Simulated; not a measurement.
# NaMn: a trial structure relaxed, part 2 of 4

Aim: relax NaMn from this start, CoSn type (P6/mmm, No. 191), and see where it ends.

DFT PBE, scalar-relativistic, plane waves, PAW.

## Step 3: Rough relaxation on the coarse mesh

Input file input.yaml:

```yaml
crystal:
  lattice:
    - [5.1707283618, 0.0, 0.0]
    - [-2.5853641809, 4.4779821174, 0.0]
    - [0.0, 0.0, 4.1718376556]
  atoms:
    - { symbol: Na, position: [0.5, 0.0, 0.0] }
    - { symbol: Na, position: [0.5, 0.5, 0.0] }
    - { symbol: Na, position: [0.0, 0.5, 0.0] }
    - { symbol: Mn, position: [0.0, 0.0, 0.0], spin: 4.16 }
    - { symbol: Mn, position: [0.3333333333, 0.6666666667, 0.5], spin: 3.94 }
    - { symbol: Mn, position: [0.6666666667, 0.3333333333, 0.5], spin: 3.94 }
basis:
  ecutwfc: 420
kpoints:
  mp_grid: { grid: [6, 6, 4] }
hamiltonian:
  xc: pbe
scf:
  occupations: { method: gaussian, width: 0.1 }
  lower_state_search: "off"
output:
  forces: true
  stress: true
  eigenvalues: true
  populations: true
magnetization:
  spin_polarized: true
relax:
  adjacent_minimum: "off"
  f_tol: 0.04
  max_steps: 70
  cell: { stress_tol: 0.4 }
```

Run with:

```bash
$ dft run input.yaml --threads 1 --pin off --max-ram 2560MiB --backend cpu --events-out ev --progress --plain --runs-dir out
```

Log:

```text
Warning: RAYON_NUM_THREADS=1 ignored (pool sized by the plan → 1); use --threads N
Engine: dft, aarch64-unknown-linux-gnu
Pseudopotentials: kind: paw
Pseudopotential: Na, paw, valence charge 9, recommended cutoff 420 eV (normal), Na.paw
Pseudopotential: Mn, paw, valence charge 15, recommended cutoff 420 eV (normal), Mn.paw
Functional definition: PBE
  parameter kappa = 0.804
  parameter beta = 0.06672455060314922
  exchange = pbe_x(kappa = kappa, mu = beta*pi^2/3)
  correlation = pbe_c(beta = beta)
Crystal: 6 atoms, lattice volume = 96.597 Å³
Basis set: ecut = 420 eV, 1879 PW (Γ), exchange–correlation on 72×72×60 points (8 copies of the dense FFT grid, shifted against one another)
Bands: 51, of which v1, the nominal top of the filled ones, is band 36 counted from 1 (35 counted from 0)
Symmetry: 24 space group operations
Space group: P6/mmm (ITA 191), of the structure as read, at distance tolerance 4.6e-5 Å
Magnetic group: BNS 191.233 (UNI 1463), of the structure as read, at distance tolerance 4.6e-5 Å
k-points: 21 of 144
Non-local potential: Na, projectors of the file, l = 0: 3, l = 1: 2, l = 2: 1
Non-local potential: Mn, projectors of the file, l = 0: 3, l = 1: 2, l = 2: 3, l = 3: 1
PAW form: soft (Blöchl's): semilocal exchange-correlation on the pseudo side does not see the compensation charge
PAW one-centre angular grid: Na, 110 points (default); XC on 64 Gauss nodes
PAW one-centre angular grid: Mn, 590 points (default); XC on 64 Gauss nodes
Initial density: superposition of atomic densities (chi_scale 0.1, normalization cell)
Starting moments: Σ|m| = 12.04 μB on 3 of 6 sites
Initial wavefunctions: pseudopotential atomic-orbital guess
Functional: x = pbe(κ = 0.804, μ = 0.2195149727645171), c = pbe(β = 0.06672455060314922)
SCF iter   1: F=—  HF=-16145.203622 eV  |F-HF|=—  |Δ(HF+E_count)|=         —  Δρ=6.85e-2 (↑3.59e-2 ↓6.85e-2)  dr2=1.18e1  dr2_m=4.79e-1  M=10.921 μB ∫|m|=11.063 μB  β_m=0.30  ethr=3.10e-3  ⟨swp⟩=7.9  Hψ=7591  notcnv=0  defer=4
preconditioner: auto → Kerker (q_TF=auto, 2.598 Å⁻¹)  [metal: Δε(μ)=0.004 eV  Ē_g=14.976 eV  σ=0.100 eV  W_gap=0.02  n_scr=26 (ndim 8)  ℏωp=24.5 eV  f_vac=0.000  D(μ)=8.93/eV (n_scr^D=118)]
spin=Collinear: Kerker preconditioning applied to the charge; magnetization (m = ρ↑ − ρ↓) channel mixes plain (no charge-response kernel on spin).
SCF iter   2: F=—  HF=-16144.408931 eV  |F-HF|=—  |Δ(HF+E_count)|=   7.95e-1  Δρ=6.98e-2 (↑1.86e-2 ↓6.98e-2)  dr2=8.45e0  dr2_m=7.36e-1  M=11.296 μB ∫|m|=11.526 μB  β_m=0.30  ethr=3.10e-3  ⟨swp⟩=2.8  Hψ=4276  notcnv=0  defer=168
SCF iter   3: F=—  HF=-16144.166420 eV  |F-HF|=—  |Δ(HF+E_count)|=   2.43e-1  Δρ=2.98e-2 (↑9.88e-3 ↓2.98e-2)  dr2=2.26e0  dr2_m=1.44e-1  M=11.394 μB ∫|m|=11.591 μB  β_m=0.30  ethr=3.10e-3  ⟨swp⟩=2.5  Hψ=2929  notcnv=0  defer=165
Mixer restart at iter 3: flushing history
spin-set hold released at iteration 3 (the charge has settled, or the pull on large starting moments outlasts its swing): the magnetisation degrees of freedom join the quasi-Newton model from the next iteration; the mixer history was flushed
SCF iter   4: F=—  HF=-16144.075518 eV  |F-HF|=—  |Δ(HF+E_count)|=   9.09e-2  Δρ=2.44e-2 (↑1.19e-2 ↓2.44e-2)  dr2=1.31e0  dr2_m=5.64e-2  M=11.473 μB ∫|m|=11.750 μB  β_m=0.25  ethr=3.10e-3  ⟨swp⟩=2.1  Hψ=2830  notcnv=0  defer=165
SCF iter   5: F=—  HF=-16144.007585 eV  |F-HF|=—  |Δ(HF+E_count)|=   6.79e-2  Δρ=7.58e-3 (↑6.27e-3 ↓7.58e-3)  dr2=2.39e-1  dr2_m=1.38e-2  M=11.479 μB ∫|m|=11.744 μB  β_m=0.18  ethr=1.83e-3  ⟨swp⟩=2.0  Hψ=2641  notcnv=0  defer=165
SCF iter   6: F=—  HF=-16143.981644 eV  |F-HF|=—  |Δ(HF+E_count)|=   2.59e-2  Δρ=4.67e-3 (↑4.67e-3 ↓4.26e-3)  dr2=9.91e-2  dr2_m=2.69e-3  M=11.486 μB ∫|m|=11.792 μB  β_m=0.36  ethr=3.32e-4  ⟨swp⟩=2.0  Hψ=2457  notcnv=0  defer=165
SCF iter   7: F=—  HF=-16143.961384 eV  |F-HF|=—  |Δ(HF+E_count)|=   2.03e-2  Δρ=3.76e-3 (↑1.49e-3 ↓3.76e-3)  dr2=1.81e-2  dr2_m=3.60e-3  M=11.515 μB ∫|m|=11.892 μB  β_m=0.42  ethr=1.38e-4  ⟨swp⟩=2.0  Hψ=2939  notcnv=0  defer=165
SCF iter   8: F=—  HF=-16143.960936 eV  |F-HF|=—  |Δ(HF+E_count)|=   4.49e-4  Δρ=1.95e-3 (↑9.57e-4 ↓1.95e-3)  dr2=4.41e-3  dr2_m=1.25e-3  M=11.521 μB ∫|m|=11.911 μB  β_m=0.63  ethr=2.51e-5  ⟨swp⟩=1.4  Hψ=2101  notcnv=0  defer=162
SCF iter   9: F=—  HF=-16143.961059 eV  |F-HF|=—  |Δ(HF+E_count)|=   1.23e-4  Δρ=3.61e-4 (↑3.01e-4 ↓3.61e-4)  dr2=2.68e-4  dr2_m=1.11e-5  M=11.518 μB ∫|m|=11.913 μB  β_m=0.81  ethr=6.12e-6  ⟨swp⟩=2.0  Hψ=2411  notcnv=0  defer=162
SCF iter  10: F=—  HF=-16143.961138 eV  |F-HF|=—  |Δ(HF+E_count)|=   7.83e-5  Δρ=1.25e-4 (↑5.66e-5 ↓1.25e-4)  dr2=4.03e-5  dr2_m=2.80e-6  M=11.519 μB ∫|m|=11.913 μB  β_m=0.91  ethr=3.72e-7  ⟨swp⟩=2.0  Hψ=2545  notcnv=0  defer=161
SCF iter  11: F=—  HF=-16143.961155 eV  |F-HF|=—  |Δ(HF+E_count)|=   1.80e-5  Δρ=9.30e-5 (↑5.10e-5 ↓9.30e-5)  dr2=2.29e-5  dr2_m=1.28e-6  M=11.519 μB ∫|m|=11.913 μB  β_m=0.95  ethr=5.59e-8  ⟨swp⟩=2.0  Hψ=2316  notcnv=0  defer=161
SCF iter  12: F=—  HF=-16143.961155 eV  |F-HF|=—  |Δ(HF+E_count)|=   4.37e-7  Δρ=1.80e-5 (↑9.66e-6 ↓1.80e-5)  dr2=7.59e-7  dr2_m=5.31e-8  M=11.519 μB ∫|m|=11.912 μB  β_m=0.90  ethr=3.18e-8  ⟨swp⟩=1.5  Hψ=2038  notcnv=0  defer=161
SCF iter  13: F=—  HF=-16143.961155 eV  |F-HF|=—  |Δ(HF+E_count)|=   1.40e-7  Δρ=5.71e-6 (↑5.15e-6 ↓5.71e-6)  dr2=2.42e-7  dr2_m=3.85e-9  M=11.519 μB ∫|m|=11.912 μB  β_m=0.95  ethr=1.05e-9  ⟨swp⟩=2.1  Hψ=2944  notcnv=0  defer=161
SCF iter  14: F=—  HF=-16143.961155 eV  |F-HF|=—  |Δ(HF+E_count)|=   1.89e-8  Δρ=9.93e-6 (↑2.80e-6 ↓9.93e-6)  dr2=1.93e-7  dr2_m=1.45e-8  M=11.519 μB ∫|m|=11.912 μB  β_m=0.97  ethr=1.39e-10  ⟨swp⟩=9.5  Hψ=7648  notcnv=0
SCF iter  15: F=-16143.961155 eV  HF=-16143.961155 eV  |F-HF|=5.81e-9  |Δ(HF+E_count)|=   1.14e-8  Δρ=1.90e-6 (↑1.54e-6 ↓1.90e-6)  dr2=1.04e-8  dr2_m=6.19e-10  M=11.519 μB ∫|m|=11.912 μB  ethr=1.39e-10  ⟨swp⟩=2.2  Hψ=5816  notcnv=0
SCF 1 converged in 15 iterations: F = -16143.961155 eV  dr2 = 1.04e-8
relax step   1: F+E_penalty+E_count = -16143.96115488 eV  Δ(F+E_penalty+E_count) = +0.000e0 eV  max|allowed force component| = 1.118e-17 eV/Å  Δτ_max = 0.0000 Å  P = +25.213 GPa  Ω = 96.597 Å³  (15 SCF iters, dr2 threshold 1.00e-7 eV, accepted)
[... from here on, the SCF cycles and remarks between the steps are left out ...]
relax step   2: F+E_penalty+E_count = -16145.60048675 eV  Δ(F+E_penalty+E_count) = -1.639e0 eV  max|allowed force component| = 1.041e-17 eV/Å  Δτ_max = 0.0000 Å  P = +15.426 GPa  Ω = 109.605 Å³  energy of the carried Pulay correction = -2.815e-3 eV  (15 SCF iters, dr2 threshold 6.00e-7 eV, accepted)
relax step   3: F+E_penalty+E_count = -16146.62665263 eV  Δ(F+E_penalty+E_count) = -1.026e0 eV  max|allowed force component| = 3.469e-17 eV/Å  Δτ_max = 0.0000 Å  P = +9.215 GPa  Ω = 123.147 Å³  energy of the carried Pulay correction = -5.393e-3 eV  (11 SCF iters, dr2 threshold 6.00e-7 eV, accepted)
relax step   4: F+E_penalty+E_count = -16147.28149689 eV  Δ(F+E_penalty+E_count) = -6.548e-1 eV  max|allowed force component| = 4.626e-17 eV/Å  Δτ_max = 0.0000 Å  P = +3.571 GPa  Ω = 139.694 Å³  energy of the carried Pulay correction = -8.152e-3 eV  (11 SCF iters, dr2 threshold 6.00e-7 eV, accepted)
relax step   5: F+E_penalty+E_count = -16147.39513604 eV  Δ(F+E_penalty+E_count) = -1.136e-1 eV  max|allowed force component| = 1.850e-17 eV/Å  Δτ_max = 0.0000 Å  P = -0.757 GPa  Ω = 152.610 Å³  energy of the carried Pulay correction = -1.006e-2 eV  (11 SCF iters, dr2 threshold 6.00e-7 eV, accepted)
relax step   6: F+E_penalty+E_count = -16147.40088910 eV  Δ(F+E_penalty+E_count) = -5.753e-3 eV  max|allowed force component| = 3.238e-17 eV/Å  Δτ_max = 0.0000 Å  P = +0.070 GPa  Ω = 150.196 Å³  energy of the carried Pulay correction = -9.714e-3 eV  (8 SCF iters, dr2 threshold 6.00e-7 eV, accepted)
relax step   7: F+E_penalty+E_count = -16147.67501327 eV  Δ(F+E_penalty+E_count) = -2.741e-1 eV  max|allowed force component| = 2.776e-17 eV/Å  Δτ_max = 0.0000 Å  P = +3.284 GPa  Ω = 150.196 Å³  stress off target by 3.94e0 GPa  SCF on the basis re-selected at this cell (its energy is not comparable with the rows above)  (11 SCF iters)
relax step   8: F+E_penalty+E_count = -16147.82722831 eV  Δ(F+E_penalty+E_count) = -1.522e-1 eV  max|allowed force component| = 3.701e-17 eV/Å  Δτ_max = 0.0000 Å  P = +2.052 GPa  Ω = 159.457 Å³  energy of the carried Pulay correction = -1.851e-3 eV  (11 SCF iters, dr2 threshold 6.00e-7 eV, accepted)
relax step   9: F+E_penalty+E_count = -16147.94677078 eV  Δ(F+E_penalty+E_count) = -1.195e-1 eV  max|allowed force component| = 4.163e-17 eV/Å  Δτ_max = 0.0000 Å  P = +0.240 GPa  Ω = 177.633 Å³  energy of the carried Pulay correction = -7.621e-3 eV  (9 SCF iters, dr2 threshold 6.00e-7 eV, accepted)
relax step  10: F+E_penalty+E_count = -16147.95232231 eV  Δ(F+E_penalty+E_count) = -5.552e-3 eV  max|allowed force component| = 3.238e-17 eV/Å  Δτ_max = 0.0000 Å  P = +0.268 GPa  Ω = 177.633 Å³  stress off target by 2.96e-1 GPa  SCF on the basis re-selected at this cell (its energy is not comparable with the rows above)  (9 SCF iters)
basis re-selected at this cell: Δ(F+E_penalty+E_count) = -5.552e-3 eV, ΔP = +0.028 GPa vs the last step (what re-selecting the basis moved, of the pressure what is left beyond the Pulay correction that the steps carried, after the strain that the cell walked since its last selection, with what the two solves' SCF thresholds leave and, on support functions, any second-order correction that the steps lacked; it is no measure of the basis error at this ecutwfc). The dense FFT grid was sized anew with the basis: this SCF ran on 45×45×36 points, the steps before it on 40×40×36, so part of this shift can come from that change (see relax.cell in the input reference). This SCF's stress stands 2.96e-1 GPa from its target on what of the cell is left free (relax.cell.stress_tol is 4.00e-1 GPa) and its largest allowed force component is 3.24e-17 eV/Å (relax.f_tol is 4.00e-2 eV/Å): within both
SCF converged after 9 iterations
Magnetization: 13.7272 μB (42.8636 up, 29.1364 down)
Absolute magnetization: 14.1986 μB (∫|ρ↑−ρ↓|, with the PAW one-centre terms)
Spin contamination: 0.3793 ħ² per cell (⟨S²⟩ above its minimum at these occupations)
Per-site moments (μB) at R_I (Å): [(-0.036807063224941934, 1.291144890431407), (-0.036807063224946646, 1.291144890431407), (-0.036807063224946195, 1.291144890431407), (4.509632800930855, 1.291144890431407), (4.481561966150888, 1.3118756660715916), (4.4815619661508865, 1.3118756660715918)]
Free energy (F): -16147.952322 eV
Harris-Foulkes:  -16147.952322 eV  (|F-HF|=4.77e-10)
Internal energy: -16147.919484 eV  (E = F + TS)
E sigma→0 (E₀):  -16147.935903 eV
Entropy (-TS):   -0.032838 eV (-5.473 meV/atom)
Fermi energy:    4.273947 eV
--- Per-component energies (eV) ---
  E_band       = -1859.917981
  E_kinetic    = 1248.783006
  E_local      = -12451.751023  (includes V_loc(G=0)·N_el)
  E_nonlocal   = 1107.375583
  E_hartree    = 4923.967605
  E_xc         = -441.462454
  E_vxc        = -564.451999  (∫ρ·V_xc dr)
  E_paw        = -4710.509997  (= ΣΔE_a)
  E_vpaw       = -1047.809094  (= ΣTr[D̂ρ^β])
  E_aug_tail   = -0.000090  (compensation charges beyond the density's cutoff)
  E_ewald      = -5824.322114
  E_smearing   = -0.032838  (= −TS)
  E_closure    = -0.000000  (closes the sum)
  Σ components = -16147.952322   (vs F -16147.952322, Δ=0.00e0)
--- Forces (eV/Å), atoms counted from 1 ---
  atom   1  Na    -0.00000000    -0.00000000     0.00000000
  atom   2  Na    -0.00000000    -0.00000000     0.00000000
  atom   3  Na     0.00000000    -0.00000000     0.00000000
  atom   4  Mn     0.00000000     0.00000000     0.00000000
  atom   5  Mn     0.00000000    -0.00000000     0.00000000
  atom   6  Mn     0.00000000     0.00000000     0.00000000
  max |Σ_I F_I| component: 6.94e-18 eV/Å
--- Stress (GPa, compression-positive) ---
        0.253641      -0.000000       0.000000
       -0.000000       0.253641       0.000000
        0.000000       0.000000       0.296082
  P = ⅓ Tr σ = 0.2678 GPa (2.678 kbar)
--- Band table (eV; the first three rows and the last of 42) ---
  k-point 0 ↑: bands = ["-77.9602", "-77.8208", "-77.8205", "-47.9975", "-47.9871", "-47.9871", "-46.8048", "-46.6630", "-46.6630", "-46.5936", "-46.5936", "-46.5905", "-46.5905", "-46.5171", "-46.5166", "-20.0335", "-19.9625", "-19.9625", "-19.9126", "-19.8930", "-19.8930", "-19.8854", "-19.8838", "-19.8838", "-0.5769", "0.7906", "0.9004", "0.9004", "0.9100", "0.9100", "0.9764", "1.0059", "1.0062", "1.0062", "1.0154", "1.0154", "1.0851", "1.0851", "1.2079", "1.2079", "3.3602", "4.0438", "4.8625", "5.1731", "5.1731", "5.2474", "5.2474", "7.5070", "8.0016", "9.2984", "10.3287"]
[... 3 lines left out ...]
--- Relaxed structure (8 steps of the walk, 8 accepted, 2 SCFs on fresh bases) ---
  F+E_penalty+E_count = -16147.95232231 eV   max|allowed force component| = 3.238e-17 eV/Å   (the final SCF, on the basis selected at the relaxed cell)
  cell:  # Å, volume = 177.6330 Å³
    - [6.2600964384553075, -2.8938573521099046e-34, 0.0]
    - [-3.1300482192276537, 5.421402545842784, 0.0]
    - [0.0, 0.0, 5.233967399052221]
  atoms:
    - { symbol: Na, position: [0.49999999999999994, 3.7838107320492964e-35, 0.0] }
    - { symbol: Na, position: [0.5, 0.5, 0.0] }
    - { symbol: Na, position: [2.7755575615628914e-17, 0.5, 0.0] }
    - { symbol: Mn, position: [-4.587368530639628e-34, -3.016408367991347e-34, 0.0] }
    - { symbol: Mn, position: [0.3333333333333333, 0.6666666666666667, 0.49999999999999994] }
    - { symbol: Mn, position: [0.6666666666666666, 0.3333333333333333, 0.49999999999999994] }
--- Löwdin populations: 6 sites ---
  site symbol       q [e]    m [muB]
     0     Na      9.0160    -0.0907
     1     Na      9.0160    -0.0907
     2     Na      9.0160    -0.0907
     3     Mn     14.6926     4.7498
     4     Mn     14.7716     4.6807
     5     Mn     14.7716     4.6807
  spilling = 0.009946 (of n_electrons = 72.000000)
```

Wall time 3.4 min (1 thread of Arm Neoverse V1, shared host); peak memory 0.61 GiB.

The steps of the relaxation:

| step | E - E(step 1) (eV/cell) | largest force component (eV/Å) | pressure (GPa) | volume (Å³) |
| --- | --- | --- | --- | --- |
| 1 | 0.0000 | 0.0000 | 25.21 | 96.60 |
| 2 | -1.6393 | 0.0000 | 15.43 | 109.60 |
| 3 | -2.6655 | 0.0000 | 9.21 | 123.15 |
| 4 | -3.3203 | 0.0000 | 3.57 | 139.69 |
| 5 | -3.4340 | 0.0000 | -0.76 | 152.61 |
| 6 | -3.4397 | 0.0000 | 0.07 | 150.20 |
| 7 | -3.7139 | 0.0000 | 3.28 | 150.20 |
| 8 | -3.8661 | 0.0000 | 2.05 | 159.46 |
| 9 | -3.9856 | 0.0000 | 0.24 | 177.63 |
| 10 | -3.9912 | 0.0000 | 0.27 | 177.63 |

Step 1 is the start. Steps 7, 10 each repeat the geometry before them on a plane-wave basis chosen anew, so the energy can jump there without any move.

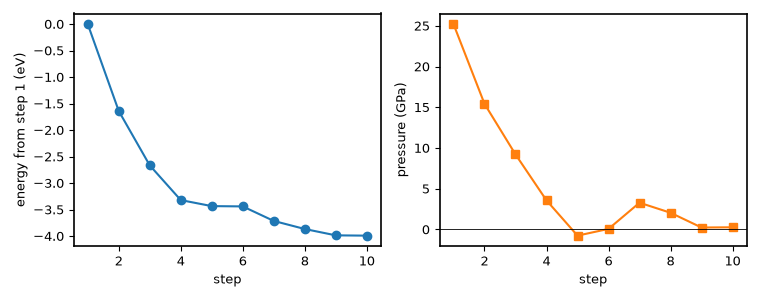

Energy and pressure along the relaxation.

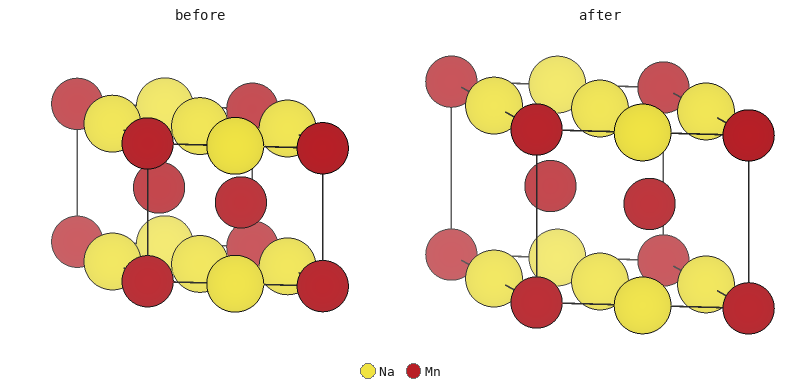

Before and after, at one scale.

|  | before | after | change |
| --- | --- | --- | --- |
| a (Å) | 5.171 | 6.260 | +21.1 % |
| b (Å) | 5.171 | 6.260 | +21.1 % |
| c (Å) | 4.172 | 5.234 | +25.5 % |
| volume (Å³/atom) | 16.10 | 29.61 | +83.9 % |
| shortest distance (Å) | 2.565 | 3.130 | +22.0 % |
| space group (0.01 Å) | P6/mmm | P6/mmm | same |

The run keeps the 24 symmetry operations of the start, so it could not have lowered the symmetry.

Per atom:

| atom | moment in the atom's sphere (μB) | Löwdin electrons |
| --- | --- | --- |
| Na1 | -0.04 | 9.02 |
| Na2 | -0.04 | 9.02 |
| Na3 | -0.04 | 9.02 |
| Mn4 | 4.51 | 14.69 |
| Mn5 | 4.48 | 14.77 |
| Mn6 | 4.48 | 14.77 |

The Löwdin counts miss 0.72 of the 72 electrons, which the atomic orbitals do not span, so they are no charges.

(Continued in part 3 of 4.)
